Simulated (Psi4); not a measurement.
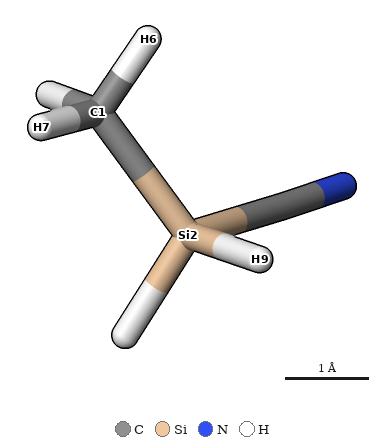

Figure 1. The structure (stick view, seen at a tilt; atoms are numbered from 1 in the order of the input). Bond lengths as drawn: C–H 1.09 Å, C–N 1.15 Å, C–Si 1.86 Å and H–Si 1.48 Å.

**Run report: C$_{2}$H$_{5}$NSi, single-point calculation**

C$_{2}$H$_{5}$NSi, SMILES C[SiH2]C#N, computed with MN15/cc-pVDZ, RKS (Psi4 1.11).

The geometry comes from this level: PBE0-D4/def2-TZVP.

### The input (c2h5nsi.in)
```
memory 1600 MB

molecule system {
  C     -0.672000     0.931100    -0.497500
  Si    -0.146800    -0.554600     0.488300
  C      1.638300    -0.910100     0.129800
  N      2.747300    -1.112400    -0.107600
  H     -0.554100     0.746100    -1.566800
  H     -0.072800     1.803400    -0.229800
  H     -1.721900     1.160400    -0.300900
  H     -0.893300    -1.779400     0.117000
  H     -0.236400    -0.330800     1.950300
  symmetry c1
}

set globals {
  basis cc-pVDZ
  puream true
  scf_type pk
  dft_radial_points 150
  dft_spherical_points 974
}

energy('mn15')
print_variables()
```

Hardware: 1 thread of Intel Xeon @ 2.60GHz (Ice Lake), 24 GiB of memory available, shared host.

Launched with:
```bash
psi4 -i c2h5nsi.in -o c2h5nsi.out -n 1
```

### What the program printed
```
Psi4 1.11 release

   => Loading Basis Set <=

    Name: CC-PVDZ
    Role: ORBITAL
    Keyword: BASIS

         ---------------------------------------------------------
                                   SCF
                              RKS Reference
                        1 Threads,   1525 MiB Core
         ---------------------------------------------------------

  ==> Geometry <==

    Molecular point group: c1
    Full point group: C1

    Geometry (in Angstrom), charge = 0, multiplicity = 1:

       Center              X                  Y                   Z               Mass
    ------------   -----------------  -----------------  -----------------  -----------------
         C           -1.269775776650     1.342662448656    -0.606084357692    12.000000000000
         SI          -0.744575776650    -0.143037551344     0.379715642308    27.976926534650
         C            1.040524223350    -0.498537551344     0.021215642308    12.000000000000
         N            2.149524223350    -0.700837551344    -0.216184357692    14.003074004430
         H           -1.151875776650     1.157662448656    -1.675384357692     1.007825032230
         H           -0.670575776650     2.214962448656    -0.338384357692     1.007825032230
         H           -2.319675776650     1.571962448656    -0.409484357692     1.007825032230
         H           -1.491075776650    -1.367837551344     0.008415642308     1.007825032230
         H           -0.834175776650     0.080762448656     1.841715642308     1.007825032230

  Running in c1 symmetry.

  Rotational constants: A =      0.48414  B =      0.11178  C =      0.09549 [cm^-1]
  Rotational constants: A =  14514.17060  B =   3351.03002  C =   2862.78510 [MHz]
  Nuclear repulsion =  138.089028915188720

  Charge       = 0
  Multiplicity = 1
  Electrons    = 38
  Nalpha       = 19
  Nbeta        = 19

  ==> Algorithm <==

  SCF Algorithm Type is PK.
  DIIS enabled.
  MOM disabled.
  Fractional occupation disabled.
  Guess Type is SAD.
  Energy threshold   = 1.00e-06
  Density threshold  = 1.00e-06
  Integral threshold = 1.00e-12

  ==> Primary Basis <==

  Basis Set: CC-PVDZ
    Blend: CC-PVDZ
    Number of shells: 41
    Number of basis functions: 85
    Number of Cartesian functions: 89
    Spherical Harmonics?: true
    Max angular momentum: 2

  ==> DFT Potential <==

   => LibXC <=

    Version 7.1.2

   => Composite Functional: MN15 <=

   MN15 Hybrid Meta-GGA Exchange-Correlation Functional

    Deriv               =              1
    GGA                 =           TRUE
    Meta                =           TRUE

    Exchange Hybrid     =           TRUE
    MP2 Hybrid          =          FALSE

   => Exchange Functionals <=

    1.0000   XC_HYB_MGGA_X_MN15

   => Exact (HF) Exchange <=

    0.4400               HF

   => Correlation Functionals <=

    1.0000   XC_MGGA_C_MN15

   => LibXC Density Thresholds  <==

    XC_MGGA_C_MN15:  1.00E-15
    XC_HYB_MGGA_X_MN15:  1.00E-15

   => Molecular Quadrature <=

    Radial Scheme          =       TREUTLER
    Pruning Scheme         =           NONE
    Nuclear Scheme         =       TREUTLER

    Blocking Scheme        =         OCTREE
    BS radius alpha        =              1
    Pruning alpha          =              1
    Radial Points          =            150
    Spherical Points       =            974
    Total Points           =        1241308
    Total Blocks           =           8232
    Max Points             =            256
    Max Functions          =             85
    Weights Tolerance      =       1.00E-15

  ==> Integral Setup <==

  Using in-core PK algorithm.
   Calculation information:
      Number of atoms:                   9
      Number of AO shells:              41
      Number of primitives:            141
      Number of atomic orbitals:        89
      Number of basis functions:        85

      Integral cutoff                 1.00e-12
      Number of threads:                 1

  Performing in-core PK
  Using 13362680 doubles for integral storage.
  We computed 357396 shell quartets total.
  Whereas there are 371091 unique shell quartets.

  ==> DiskJK: Disk-Based J/K Matrices <==

    J tasked:                  Yes
    K tasked:                  Yes
    wK tasked:                  No
    Memory [MiB]:              398
    Schwarz Cutoff:          1E-12

  Cached 11.1% of DFT collocation blocks in 0.699 [GiB].

  Minimum eigenvalue in the overlap matrix is 6.0757635395E-03.
  Reciprocal condition number of the overlap matrix is 1.1863830644E-03.
    Using symmetric orthogonalization.

  ==> Pre-Iterations <==

  SCF Guess: Superposition of Atomic Densities via on-the-fly atomic UHF (no occupation information).

   -------------------------
    Irrep   Nso     Nmo
   -------------------------
     A         85      85
   -------------------------
    Total      85      85
   -------------------------

  ==> Iterations <==

                        Total Energy        Delta E     RMS |[F,P]|

   @RKS iter SAD:  -422.33129796424720   -4.22331e+02   0.00000e+00
   @RKS iter   1:  -422.93410222416014   -6.02804e-01   7.76228e-03 ADIIS/DIIS
   @RKS iter   2:  -422.88546513642507    4.86371e-02   8.64326e-03 ADIIS/DIIS
   @RKS iter   3:  -423.14092093520367   -2.55456e-01   2.60744e-03 ADIIS/DIIS
   @RKS iter   4:  -423.16263649753483   -2.17156e-02   5.58132e-04 ADIIS/DIIS
   @RKS iter   5:  -423.16363641285125   -9.99915e-04   9.85637e-05 DIIS
   @RKS iter   6:  -423.16367502774852   -3.86149e-05   2.37463e-05 DIIS
   @RKS iter   7:  -423.16367727574573   -2.24800e-06   4.81927e-06 DIIS
   @RKS iter   8:  -423.16367736320103   -8.74553e-08   8.85179e-07 DIIS
  Energy and wave function converged.

  ==> Post-Iterations <==

   Electrons on quadrature grid:
      Ntotal   =   37.9999998658 ; deviation = -1.342e-07

    Orbital Energies [Eh]
    ---------------------

    Doubly Occupied:

       1A    -65.328155     2A    -14.114137     3A    -10.068615
       4A    -10.062052     5A     -5.196836     6A     -3.725624
       7A     -3.723104     8A     -3.722355     9A     -0.942670
      10A     -0.770143    11A     -0.623203    12A     -0.492785
      13A     -0.474406    14A     -0.453749    15A     -0.409894
      16A     -0.407902    17A     -0.398119    18A     -0.369203
      19A     -0.368764

    Virtual:

      20A      0.018130    21A      0.025707    22A      0.061920
      23A      0.106060    24A      0.127834    25A      0.131020
      26A      0.135447    27A      0.165815    28A      0.179104
      29A      0.235518    30A      0.289816    31A      0.330437
      32A      0.376770    33A      0.389154    34A      0.402363
      35A      0.467373    36A      0.476327    37A      0.494220
      38A      0.553568    39A      0.554944    40A      0.566503
      41A      0.612316    42A      0.614623    43A      0.667066
      44A      0.681105    45A      0.686240    46A      0.732742
      47A      0.765194    48A      0.816569    49A      0.826389
      50A      0.890382    51A      0.890770    52A      0.937325
      53A      1.031839    54A      1.060922    55A      1.110092
      56A      1.150775    57A      1.160309    58A      1.170040
      59A      1.255692    60A      1.373359    61A      1.415588
      62A      1.423058    63A      1.473314    64A      1.524288
      65A      1.544502    66A      1.596165    67A      1.618174
      68A      1.637013    69A      1.653366    70A      1.771535
      71A      1.777778    72A      1.870829    73A      1.891176
      74A      1.903058    75A      1.957395    76A      1.973177
      77A      2.116328    78A      2.130016    79A      2.399502
      80A      2.406430    81A      2.415133    82A      2.445144
      83A      2.451843    84A      2.488646    85A      2.828344

    Final Occupation by Irrep:
              A
    DOCC [    19 ]
    NA   [    19 ]
    NB   [    19 ]

  @RKS Final Energy:  -423.16367736320103

   => Energetics <=

    Nuclear Repulsion Energy =            138.0890289151887202
    One-Electron Energy =                -854.3699325973664145
    Two-Electron Energy =                 316.1227545812051858
    DFT Exchange-Correlation Energy =     -23.0055282622285233
    Empirical Dispersion Energy =           0.0000000000000000
    VV10 Nonlocal Energy =                  0.0000000000000000
    Total Energy =                       -423.1636773632010318

Computation Completed

Properties will be evaluated at   0.000000,   0.000000,   0.000000 [a0]

Properties computed using the SCF density matrix

 Multipole Moments:

 ------------------------------------------------------------------------------------
     Multipole            Electronic (a.u.)      Nuclear  (a.u.)        Total (a.u.)
 ------------------------------------------------------------------------------------

 L = 1.  Multiply by 2.5417464519 to convert [e a0] to [Debye]
 Dipole X            :          4.7279916           -6.0854463           -1.3574547
 Dipole Y            :         -2.8604945            3.4277233            0.5672288
 Dipole Z            :          0.5662732           -0.5283780            0.0378952
 Magnitude           :                                                    1.4716888

 ------------------------------------------------------------------------------------

	total time  =        111 seconds =       1.85 minutes

  Variable Map:
  ----------------------------------------------------------------------------
  "CURRENT ENERGY"              =>    -423.163677363201
  "CURRENT REFERENCE ENERGY"    =>    -423.163677363201
  "DD SOLVATION ENERGY"         =>       0.000000000000
  "DFT FUNCTIONAL TOTAL ENERGY" =>    -423.163677363201
  "DFT TOTAL ENERGY"            =>    -423.163677363201
  "DFT VV10 ENERGY"             =>       0.000000000000
  "DFT XC ENERGY"               =>     -23.005528262229
  "GRID ELECTRONS ALPHA"        =>      18.999999932901
  "GRID ELECTRONS BETA"         =>      18.999999932901
  "GRID ELECTRONS TOTAL"        =>      37.999999865801
  "NUCLEAR REPULSION ENERGY"    =>     138.089028915189
  "ONE-ELECTRON ENERGY"         =>    -854.369932597366
  "PCM POLARIZATION ENERGY"     =>       0.000000000000
  "PE ENERGY"                   =>       0.000000000000
  "SCF ITERATION ENERGY"        =>    -423.163677363201
  "SCF ITERATIONS"              =>       8.000000000000
  "SCF TOTAL ENERGY"            =>    -423.163677363201
  "TWO-ELECTRON ENERGY"         =>     316.122754581205
  "XC GRID RADIAL POINTS"       =>     150.000000000000
  "XC GRID SPHERICAL POINTS"    =>     974.000000000000
  "XC GRID TOTAL POINTS"        => 1241308.000000000000

  Array Variable Map:
  ----------------------------------------------------------------------------
  "CURRENT DIPOLE"              =>      -1.357454729475 ... 0.037895218854 1 by 3
  "SCF DIPOLE"                  =>      -1.357454729475 ... 0.037895218854 1 by 3
  "SCF TOTAL ENERGIES"          =>    -422.331297964247 ... -423.163677363201 1 by 9

    Psi4 run time: 0:01:51.06
```

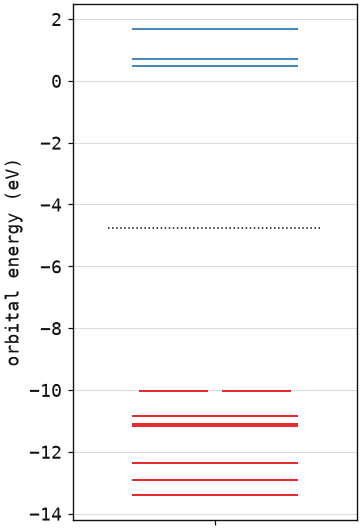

Figure 2. Orbital energies near the frontier; the dotted line parts filled from empty levels, and levels within 0.02 eV of each other stand side by side. Highest filled −10.03 eV, lowest empty 0.49 eV, 10.52 eV apart.

### Results in brief

```csv
quantity,value
outcome,converged
total energy,−423.163677 hartree
basis functions,85
HOMO,−10.03 eV
LUMO,0.49 eV
dipole moment,3.74 D
wall time,1.9 min
peak memory,1.2 GiB
```
